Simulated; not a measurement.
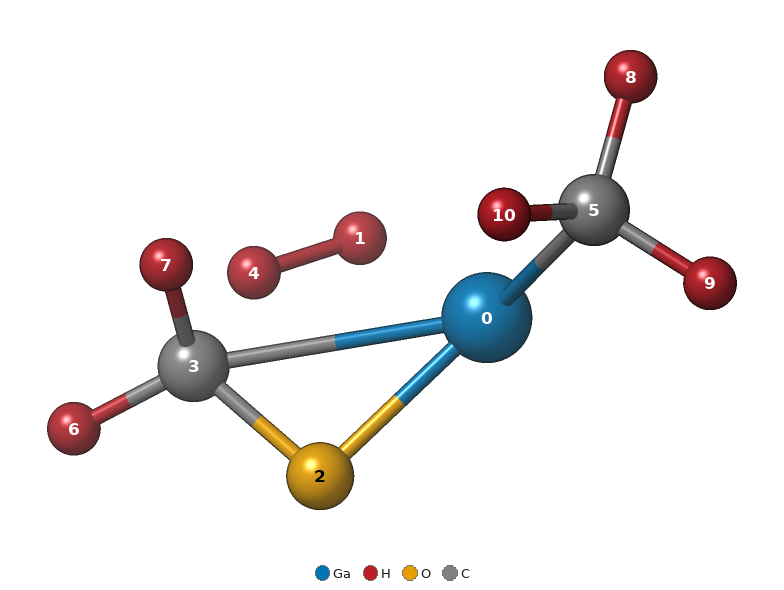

Starting geometry of the run. Atoms are numbered from 0, in the order of the input.

Input file:

```yaml
crystal:
  periodic: [false, false, false]
  atoms:
    - {symbol: Ga, position_ang: [-0.805984, -0.335008, -0.225506]}
    - {symbol: H, position_ang: [-0.600787, 0.824038, -1.862359]}
    - {symbol: O, position_ang: [-0.757228, 1.182068, 0.754165]}
    - {symbol: C, position_ang: [0.241496, 1.717143, 0.034732]}
    - {symbol: H, position_ang: [-0.072941, 1.434115, -1.294452]}
    - {symbol: C, position_ang: [0.004708, -1.988086, 0.474480]}
    - {symbol: H, position_ang: [0.310768, 2.816304, 0.112675]}
    - {symbol: H, position_ang: [1.244930, 1.250019, 0.160444]}
    - {symbol: H, position_ang: [0.420609, -2.599216, -0.339825]}
    - {symbol: H, position_ang: [-0.779552, -2.567908, 0.986989]}
    - {symbol: H, position_ang: [0.793980, -1.733469, 1.198657]}
basis:
  gaussian: {orbitals: def2-SVP}
hamiltonian: {xc: pbe0, dispersion: d4}
saddle:
  f_tol: 0.04
  max_steps: 70
  order_check: false
  mode_guess:
    - [0.3500, 0.3102, 0.9241]
    - [0.6368, 1.1933, -0.2362]
    - [0.0000, 0.0000, 0.0000]
    - [-0.2263, -0.6821, 0.8407]
    - [-0.7604, -0.8213, -1.5285]
    - [0.0000, 0.0000, 0.0000]
    - [0.0000, 0.0000, 0.0000]
    - [0.0000, 0.0000, 0.0000]
    - [0.0000, 0.0000, 0.0000]
    - [0.0000, 0.0000, 0.0000]
    - [0.0000, 0.0000, 0.0000]
```

What the program printed (its end):

```
mean field -56589.27962834 eV, -2079.6176687500 hartree, gradient 1.1e-6 eV, S^2 0.000000; 0 other end points of the search recorded, 0 dependent functions left out
the calculation of the forces begins
reference -56589.27965731 eV, -2079.6176698148 hartree; 29, 29 occupied and 80, 80 virtual orbitals, 1188 factors
these checks for a lower state are left out or cut short: stability, starts, cluster_reference, orbital_swaps, neighbouring_geometries, increment
1188 factors; integrals over basis functions are off by at most 5.7e-4 eV
mean field -56589.28135318 eV, -2079.6177321369 hartree, gradient 1.0e-6 eV, S^2 0.000000; 0 other end points of the search recorded, 0 dependent functions left out
the calculation of the forces begins
reference -56589.28138215 eV, -2079.6177332014 hartree; 29, 29 occupied and 80, 80 virtual orbitals, 1188 factors
saddle step  70: F+E_penalty+E_count = -56589.44215185 eV  max|allowed force component| = 3.590e-2 eV/Å  curvature = -0.9175 eV/Å²  mode residual = 6.65e-1 eV/Å²  Δτ_max = 0.0299 Å  (1 rotations, 8 force calls, 145 SCF iters)  cluster: 3 rotations left out, max|force component along them| = 8.877e-8 eV/Å
Error: the saddle search did not converge after 70 steps: max|allowed force component| = 3.59e-2 eV/Å (threshold 4.0e-2). At the last step the curvature along the mode is -0.918 eV/Å² (extrapolated from the last rotation, not read by a force call), negative; but by what was read across the mode the geometry is too far from a stationary point (`saddle.f_tol`), with an estimated 0.048 Å left to move. The search steps on across the mode. To go on, set a larger `saddle.max_steps` (a set value also replaces the default of 250 for a search that goes on from a second negative curvature). From 6 of its steps this search moved with no negative curvature along its mode to follow. A search started from a geometry of this one does not count those moves and, where it converges, warns only of its own. Where this run's directory can be resumed (`checkpoint.write`), a resume goes on for up to `saddle.max_steps` more
F+E_penalty+E_count at the last step = -56589.44215185 eV
to start another search from the last step: its geometry and its mode (saddle.mode_guess, Cartesian):
  atoms:
    - { symbol: Ga, position_ang: [-0.36393804, -0.78687937, -0.68725413] }
    - { symbol: H, position_ang: [-0.45235513, 1.19776448, -1.85088718] }
    - { symbol: O, position_ang: [0.27730611, 0.75078496, 0.42511941] }
    - { symbol: C, position_ang: [0.39423294, 1.97199454, 0.20206765] }
    - { symbol: H, position_ang: [-0.24659820, 1.95778719, -1.61728140] }
    - { symbol: C, position_ang: [-0.16594949, -2.32364218, 0.60103813] }
    - { symbol: H, position_ang: [-0.40548958, 2.67839040, 0.48938203] }
    - { symbol: H, position_ang: [1.35883997, 2.39614957, -0.13082846] }
    - { symbol: H, position_ang: [-0.29976493, -3.29163945, 0.09245571] }
    - { symbol: H, position_ang: [-0.92569594, -2.24395895, 1.39891496] }
    - { symbol: H, position_ang: [0.82941129, -2.30675120, 1.07727328] }
  mode_guess:
    - [-0.20424882, -0.23881010, -0.07626221]
    - [-0.01036356, 0.30237453, -0.25788715]
    - [-0.08558640, 0.01634256, 0.00106266]
    - [0.09055511, -0.01015607, 0.32812583]
    - [-0.08603244, 0.23794029, -0.65311204]
    - [0.03108927, -0.06585362, 0.10051056]
    - [0.06558328, 0.02933320, 0.17121827]
    - [0.05019213, -0.05537296, 0.13113939]
    - [0.05693526, -0.06453796, 0.08058019]
    - [0.04326327, -0.12055191, 0.11675440]
    - [0.04861292, -0.03070797, 0.05787010]
```

The run did not converge.

Run time: the calculation behind this (11 atoms in its input) lasted 4.1 min of wall time on 4 threads (processor not recorded). The program was a development build.
